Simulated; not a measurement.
# C₃H₉NSi: molecular dynamics (part 2 of 2)

C₃H₉NSi, SMILES C[Si]N(C)C; RKS PBE-d3bj/6-31G*. The geometry comes from this level: PBE0-D4/def2-TZVP.

Geometry of the input (Å):
```
C  -1.9269  0.0839  1.2900
Si -0.8600  1.3442  0.3348
N  0.3704  0.3323  -0.3109
C  0.5618  -1.0931  -0.1770
C  1.4050  0.9391  -1.1235
H  -2.3448  -0.6866  0.6322
H  -1.3625  -0.4225  2.0812
H  -2.7637  0.6043  1.7623
H  -0.2196  -1.5392  0.4344
H  1.5314  -1.3145  0.2870
H  0.5521  -1.5818  -1.1596
H  2.3972  0.7793  -0.6834
H  1.4151  0.5113  -2.1338
H  1.2316  2.0140  -1.2047
```

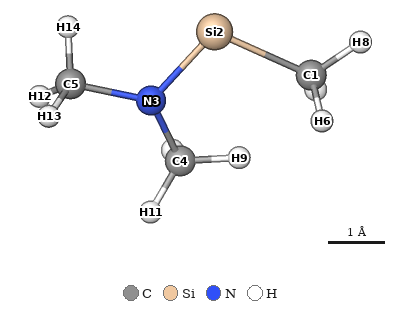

**Figure 1.** The geometry at step 29 of the log (ball-and-stick view, seen at a tilt; atoms are numbered from 1 in the order of the input).

Trajectory as extended XYZ, continued:
```
14
Properties=species:S:1:pos:R:3:forces:R:3 step=4 time_fs=2.0 energy=-12613.50595 temperature=1043.8
C    -1.9387    0.0734    1.2913    0.9571   0.6576   0.9720
Si   -0.8522    1.3411    0.3356   -0.2621   0.5571   0.1426
N     0.3671    0.3101   -0.3417    0.2505   1.9384   0.4718
C     0.5598   -1.0736   -0.1369   -2.3380   0.1046  -1.7821
C     1.4197    0.9732   -1.1194   -1.3891  -4.7959  -2.5840
H    -2.2618   -0.6908    0.6238   -1.0637  -0.8031  -0.9149
H    -1.3839   -0.4999    2.0563    0.1815   0.2036   0.2133
H    -2.7456    0.6111    1.8133   -0.2560  -0.2320  -0.2360
H    -0.2805   -1.5150    0.3340   -1.0498  -0.3368   1.3499
H     1.4200   -1.3332    0.3478    2.9335  -0.7674   1.5120
H     0.4688   -1.5695   -1.0807    0.7116  -0.7359  -1.4381
H     2.3854    0.7357   -0.7821    1.8197  -0.3386   0.9133
H     1.3707    0.5456   -2.2143    0.1774   0.5426   1.3732
H     1.2830    1.9649   -1.2194   -0.6725   4.0059   0.0070
14
Properties=species:S:1:pos:R:3:forces:R:3 step=7 time_fs=3.5 energy=-12613.38204 temperature=960.3
C    -1.9457    0.0666    1.2940    1.1399   0.1762   0.9307
Si   -0.8467    1.3392    0.3363   -0.2376   0.3957   0.1772
N     0.3651    0.2965   -0.3640    0.3537   3.1987   0.7783
C     0.5541   -1.0591   -0.1101   -2.3239  -1.4601  -1.7261
C     1.4282    0.9901   -1.1213   -1.2216  -4.0173  -3.0761
H    -2.2238   -0.7118    0.5970   -1.1777  -0.2603  -0.5744
H    -1.3955   -0.5538    2.0431    0.0973   0.5145   0.0730
H    -2.7385    0.6113    1.8466   -0.1998  -0.4733  -0.5068
H    -0.3494   -1.5043    0.2895   -0.3396   0.0932   1.3150
H     1.4003   -1.3638    0.4261    1.8152  -0.4597   0.9528
H     0.4226   -1.5771   -1.0540    1.2004  -0.6762  -1.1213
H     2.4168    0.6958   -0.8355    1.0352  -0.0933   0.7350
H     1.3415    0.5832   -2.2445    0.2916   0.6364   1.6719
H     1.3069    2.0143   -1.2296   -0.4331   2.4255   0.3706
14
Properties=species:S:1:pos:R:3:forces:R:3 step=11 time_fs=5.5 energy=-12613.16291 temperature=819.6
C    -1.9518    0.0578    1.2999    1.1216  -0.9187   0.0491
Si   -0.8396    1.3372    0.3375   -0.2967   0.2781   0.2353
N     0.3632    0.2862   -0.3918    0.4712   3.9472   1.1206
C     0.5403   -1.0445   -0.0789   -1.3408  -4.0468  -1.0274
C     1.4365    1.0024   -1.1322    0.0216  -0.9039  -2.5583
H    -2.2116   -0.7446    0.5460   -0.9744   0.8655   0.4223
H    -1.4079   -0.6078    2.0277    0.0201   0.7210  -0.0289
H    -2.7361    0.5958    1.8738   -0.2499  -0.5250  -0.6295
H    -0.4475   -1.4852    0.2725    1.1007   0.6346   0.8995
H     1.4244   -1.4155    0.5553   -0.8835   0.6324  -0.8114
H     0.4021   -1.6078   -1.0513    1.5538  -0.1881   0.1253
H     2.4861    0.6422   -0.8837   -0.9109   0.6276   0.3312
H     1.3122    0.6537   -2.2313    0.3269   0.3829   1.0086
H     1.3260    2.1462   -1.2291    0.0402  -1.5067   0.8635
14
Properties=species:S:1:pos:R:3:forces:R:3 step=14 time_fs=7.0 energy=-12612.81776 temperature=600.1
C    -1.9540    0.0496    1.3046    1.0450  -1.2585  -0.6203
Si   -0.8346    1.3360    0.3386   -0.3598   0.2507   0.2615
N     0.3627    0.2855   -0.4107    0.5379   3.7549   1.3376
C     0.5269   -1.0415   -0.0578   -0.9510  -4.6194  -1.0233
C     1.4425    1.0091   -1.1458    0.6688   0.3326  -0.9994
H    -2.2273   -0.7503    0.5156   -0.7836   1.2473   0.8653
H    -1.4164   -0.6309    2.0158    0.0631   0.6401   0.0454
H    -2.7404    0.5712    1.8788   -0.3554  -0.3741  -0.5364
H    -0.4972   -1.4565    0.2834    1.6291   0.6590   0.6257
H     1.4274   -1.4412    0.6365   -1.6841   1.0769  -1.4441
H     0.4247   -1.6368   -1.0492    1.4581   0.1224   0.8547
H     2.5203    0.6159   -0.9105   -1.6263   0.9275   0.2062
H     1.2983    0.7165   -2.1956    0.1958  -0.0625  -0.4625
H     1.3401    2.2175   -1.2084    0.1625  -2.6967   0.8895
14
Properties=species:S:1:pos:R:3:forces:R:3 step=18 time_fs=9.0 energy=-12613.02701 temperature=735.4
C    -1.9542    0.0351    1.3091    0.7661  -0.8407  -1.1176
Si   -0.8283    1.3346    0.3404   -0.4185   0.2710   0.2508
N     0.3633    0.2934   -0.4326    0.5651   2.7916   1.5513
C     0.5065   -1.0501   -0.0327   -0.1823  -3.5583  -1.3903
C     1.4523    1.0190   -1.1661    0.6434   0.8455   1.3189
H    -2.2739   -0.7177    0.5035   -0.5402   0.9770   0.7983
H    -1.4251   -0.6416    2.0023    0.2280   0.2648   0.3079
H    -2.7582    0.5269    1.8683   -0.3943  -0.0728  -0.2965
H    -0.5108   -1.3977    0.3183    1.2285   0.2134   0.4084
H     1.3765   -1.4397    0.6974   -1.5127   1.1550  -1.3891
H     0.5019   -1.6712   -1.0174    0.9191   0.2664   1.1520
H     2.5130    0.6112   -0.9392   -1.3845   0.8218   0.1966
H     1.2851    0.7964   -2.1710   -0.0907  -0.5447  -2.4712
H     1.3644    2.2241   -1.1518    0.1729  -2.5901   0.6804
14
Properties=species:S:1:pos:R:3:forces:R:3 step=21 time_fs=10.5 energy=-12613.56926 temperature=1081.5
C    -1.9526    0.0225    1.3102    0.4812  -0.0216  -0.9345
Si   -0.8239    1.3339    0.3420   -0.4542   0.3161   0.2238
N     0.3647    0.3045   -0.4463    0.5207   1.8077   1.6334
C     0.4907   -1.0642   -0.0168    0.5801  -1.7270  -2.0077
C     1.4610    1.0280   -1.1792   -0.5317  -0.0370   0.7580
H    -2.3231   -0.6684    0.5142   -0.4159   0.2740   0.2610
H    -1.4264   -0.6421    1.9993    0.2958  -0.0436   0.4491
H    -2.7812    0.4911    1.8525   -0.2137   0.1303  -0.1193
H    -0.4901   -1.3475    0.3553    0.0373  -0.3652   0.4134
H     1.3006   -1.4101    0.7087   -0.5082   0.8610  -0.5818
H     0.5839   -1.6909   -0.9657    0.3485   0.1139   0.8096
H     2.4731    0.6281   -0.9557   -0.2589   0.2923   0.3166
H     1.2740    0.8445   -2.2072    0.0334  -0.3561  -1.7110
H     1.3868    2.1648   -1.0918    0.0857  -1.2448   0.4893
14
Properties=species:S:1:pos:R:3:forces:R:3 step=25 time_fs=12.5 energy=-12613.45233 temperature=1010.5
C    -1.9492    0.0058    1.3093    0.2053   0.9675  -0.1461
Si   -0.8186    1.3332    0.3443   -0.5336   0.4024   0.2027
N     0.3678    0.3233   -0.4607    0.3904   0.4007   1.5827
C     0.4712   -1.0871   -0.0015    0.3899   1.0861  -3.2645
C     1.4703    1.0390   -1.1954   -2.7845  -2.7238  -1.7779
H    -2.4024   -0.5969    0.5342   -0.2919  -0.7597  -0.6004
H    -1.4189   -0.6445    2.0095    0.0938  -0.1943   0.2802
H    -2.8174    0.4482    1.8279    0.2510   0.3479   0.1051
H    -0.4664   -1.2945    0.4187   -1.4331  -0.9613   0.3236
H     1.1908   -1.3441    0.7121    1.8642   0.1820   1.6317
H     0.7032   -1.7151   -0.8732   -0.2881  -0.3984  -0.1858
H     2.4185    0.6566   -0.9661    1.8072  -0.7861   0.5452
H     1.2622    0.8983   -2.3033    0.4725   0.0948   0.7359
H     1.4187    2.0567   -0.9949   -0.1429   2.3422   0.5676
14
Properties=species:S:1:pos:R:3:forces:R:3 step=29 time_fs=14.5 energy=-12613.18390 temperature=839.7
C    -1.9452   -0.0081    1.3078   -0.3151   0.9458  -0.0342
Si   -0.8141    1.3331    0.3470   -0.6370   0.4754   0.2205
N     0.3720    0.3433   -0.4707    0.1217  -0.9426   1.3244
C     0.4528   -1.1071    0.0039    0.1140   2.0830  -1.9189
C     1.4715    1.0422   -1.2167   -2.3965  -2.4914  -1.9470
H    -2.4915   -0.5515    0.5345    0.2824  -0.9396  -0.4802
H    -1.4085   -0.6535    2.0297   -0.3103  -0.0851  -0.1486
H    -2.8443    0.4186    1.8074    0.6520   0.5250   0.3311
H    -0.4898   -1.2763    0.4916   -0.6500  -0.9720  -0.6014
H     1.1445   -1.2683    0.7713    1.8759   0.2668   1.7139
H     0.8128   -1.7539   -0.7862   -0.5902  -0.6378  -0.7271
H     2.4246    0.6586   -0.9576    1.3735  -0.8468   0.1844
H     1.2673    0.9548   -2.3758    0.5893   0.2442   1.8859
H     1.4461    2.0265   -0.8771   -0.1096   2.3752   0.1973
14
Properties=species:S:1:pos:R:3:forces:R:3 step=32 time_fs=16.0 energy=-12613.12621 temperature=801.9
C    -1.9428   -0.0165    1.3065   -0.8786   0.5906  -0.4709
Si   -0.8113    1.3335    0.3492   -0.6952   0.4849   0.2498
N     0.3754    0.3568   -0.4758   -0.1496  -1.7450   1.0320
C     0.4394   -1.1179    0.0038    1.1796   1.8931   0.4766
C     1.4672    1.0393   -1.2366   -0.5694  -0.3462   0.2403
H    -2.5525   -0.5405    0.5226    0.9355  -0.6546   0.0976
H    -1.4075   -0.6628    2.0422   -0.5039  -0.0113  -0.3796
H    -2.8491    0.4091    1.7998    0.7637   0.6134   0.4516
H    -0.5256   -1.2870    0.5335    0.4557  -0.7950  -1.3604
H     1.1563   -1.2054    0.8577    0.1629   0.3595  -0.2214
H     0.8806   -1.7979   -0.7374   -0.8362  -0.2328  -0.4039
H     2.4644    0.6391   -0.9459   -0.2687  -0.2338  -0.3920
H     1.2855    1.0029   -2.3861    0.4176   0.1573   1.6952
H     1.4638    2.0630   -0.7837   -0.0133  -0.0800  -1.0148
14
Properties=species:S:1:pos:R:3:forces:R:3 step=36 time_fs=18.0 energy=-12612.58581 temperature=458.9
C    -1.9421   -0.0261    1.3034   -1.2863   0.3654  -0.9778
Si   -0.8083    1.3346    0.3524   -0.7221   0.4236   0.2779
N     0.3795    0.3706   -0.4802   -0.5013  -2.3822   0.6128
C     0.4252   -1.1270    0.0051    2.4308   1.6696   1.9378
C     1.4604    1.0346   -1.2617    1.3111   1.0028   3.6886
H    -2.6014   -0.5469    0.5113    1.4127  -0.3133   0.6144
H    -1.4226   -0.6757    2.0462   -0.4510  -0.0573  -0.4186
H    -2.8305    0.4171    1.8048    0.6508   0.6567   0.4872
H    -0.5570   -1.3271    0.5435    1.0870  -0.4941  -1.6658
H     1.1747   -1.1113    0.9616   -1.1554  -0.0747  -1.8536
H     0.9421   -1.8616   -0.6837   -1.1543   0.5762   0.1690
H     2.5054    0.6068   -0.9445   -1.5596   0.3323  -0.8283
H     1.3222    1.0717   -2.3490   -0.0650  -0.0093  -0.0179
H     1.4868    2.1060   -0.6955    0.0027  -1.6958  -2.0257
14
Properties=species:S:1:pos:R:3:forces:R:3 step=39 time_fs=19.5 energy=-12612.46657 temperature=383.8
C    -1.9442   -0.0325    1.2991   -1.1935   0.4917  -1.0485
Si   -0.8068    1.3357    0.3551   -0.7055   0.3240   0.2699
N     0.3818    0.3767   -0.4824   -0.7648  -2.5435   0.3504
C     0.4193   -1.1302    0.0098    3.1004   1.7238   1.9535
C     1.4577    1.0329   -1.2734    1.7940   1.0748   5.5017
H    -2.6040   -0.5603    0.5168    1.2858  -0.2028   0.6092
H    -1.4452   -0.6868    2.0389   -0.2147  -0.1810  -0.2765
H    -2.8000    0.4394    1.8206    0.4599   0.6094   0.3977
H    -0.5553   -1.3702    0.5102    0.7503  -0.2978  -1.3369
H     1.1627   -1.0416    0.9971   -1.3823  -0.4840  -2.1290
H     0.9603   -1.8971   -0.6408   -1.1217   0.9089   0.2282
H     2.5005    0.5893   -0.9630   -1.5735   0.3840  -0.8162
H     1.3493    1.1237   -2.3178   -0.4308  -0.0330  -1.6114
H     1.5042    2.0997   -0.6776   -0.0038  -1.7746  -2.0921
14
Properties=species:S:1:pos:R:3:forces:R:3 step=43 time_fs=21.5 energy=-12612.97058 temperature=706.5
C    -1.9502   -0.0394    1.2906   -0.5248   1.0456  -0.4345
Si   -0.8055    1.3377    0.3589   -0.6388   0.1288   0.2080
N     0.3829    0.3787   -0.4844   -1.0885  -2.4007   0.1350
C     0.4204   -1.1296    0.0215    3.4166   2.1740   1.1486
C     1.4588    1.0336   -1.2742    0.8163   0.5838   3.8107
H    -2.5673   -0.5857    0.5425    0.4608  -0.3116   0.0267
H    -1.4815   -0.7080    2.0208    0.1669  -0.2869  -0.0227
H    -2.7444    0.4888    1.8540    0.2357   0.3496   0.0900
H    -0.5323   -1.4377    0.4238   -0.4756  -0.1756  -0.5020
H     1.1018   -0.9657    0.9757   -0.9649  -0.8699  -1.4281
H     0.9491   -1.9150   -0.5778   -0.5104   0.7352  -0.2674
H     2.4455    0.5771   -1.0136   -0.3433  -0.1337  -0.4052
H     1.3708    1.1914   -2.3269   -0.5868  -0.2646  -1.1474
H     1.5273    2.0358   -0.7208    0.0367  -0.5739  -1.2117
14
Properties=species:S:1:pos:R:3:forces:R:3 step=46 time_fs=23.0 energy=-12613.06407 temperature=767.6
C    -1.9559   -0.0426    1.2832    0.2470   1.5492   0.4738
Si   -0.8052    1.3393    0.3620   -0.5640  -0.0481   0.1373
N     0.3817    0.3760   -0.4857   -1.1824  -2.0453   0.0301
C     0.4281   -1.1247    0.0327    1.9820   2.3221  -0.3353
C     1.4614    1.0353   -1.2666   -0.9696  -0.7375   0.2488
H    -2.5264   -0.6123    0.5636   -0.3905  -0.5054  -0.6250
H    -1.5054   -0.7308    2.0059    0.3569  -0.1751   0.0707
H    -2.6963    0.5351    1.8820    0.0968   0.0014  -0.2374
H    -0.5235   -1.4929    0.3441   -0.9751   0.0025  -0.0917
H     1.0318   -0.9293    0.9236    0.1874  -0.8053   0.4539
H     0.9268   -1.9098   -0.5362    0.2975   0.2237  -0.8868
H     2.3934    0.5653   -1.0627    1.2533  -0.9055   0.0201
H     1.3726    1.2360   -2.3635   -0.5448  -0.6701   0.3797
H     1.5457    1.9724   -0.7847    0.2055   1.7934   0.3618
14
Properties=species:S:1:pos:R:3:forces:R:3 step=50 time_fs=25.0 energy=-12612.62942 temperature=496.6
C    -1.9627   -0.0425    1.2748    0.8923   1.4466   1.0654
Si   -0.8054    1.3413    0.3663   -0.4551  -0.2887   0.0383
N     0.3775    0.3675   -0.4873   -1.0204  -1.3693  -0.0530
C     0.4428   -1.1119    0.0458   -1.6539   1.2624  -3.3782
C     1.4619    1.0349   -1.2563   -1.8634  -2.2352  -2.2629
H    -2.4860   -0.6639    0.5708   -0.8907  -0.2232  -0.7522
H    -1.5255   -0.7656    1.9880    0.4215   0.2136   0.0126
H    -2.6295    0.5956    1.9104   -0.1880  -0.4581  -0.5646
H    -0.5403   -1.5639    0.2344   -0.1345   0.7026   0.0752
H     0.9521   -0.9052    0.8827    2.0615  -0.2774   3.8894
H     0.9095   -1.8967   -0.5115    1.1494  -0.1602  -1.2787
H     2.3668    0.5187   -1.1275    1.7096  -1.0781   0.1662
H     1.3569    1.2721   -2.3975   -0.4978  -1.0334   1.4239
H     1.5784    1.9553   -0.8533    0.4694   3.4983   1.6185
```

Key numbers:

```tsv
quantity	value
outcome	finished
mean temperature over the second half	669 K
trajectory	50 steps, 25 fs
ensemble	nvt_nose_hoover
temperature in the input	1500 K
time step	0.5 fs
potential energy (last step)	−12612.6294 eV
mean-field energy (last step)	−12612.3096 eV
dispersion energy (last step)	−0.3198 eV
SCF solution under orbital rotations (last step)	stable
largest force (length of the vector) (last step)	4.411 eV/Å
dipole moment (last step)	2.64 D
hardware	4 threads of Arm Neoverse V2, 23 GiB of memory available, shared host
wall time	49 s (CPU time 3.1 min)
peak memory	0.64 GiB
```

Remarks:

So short a trajectory is not equilibrated. The mean temperature stays far from the 1500 K of the thermostat over the second half: the run isn't equilibrated.
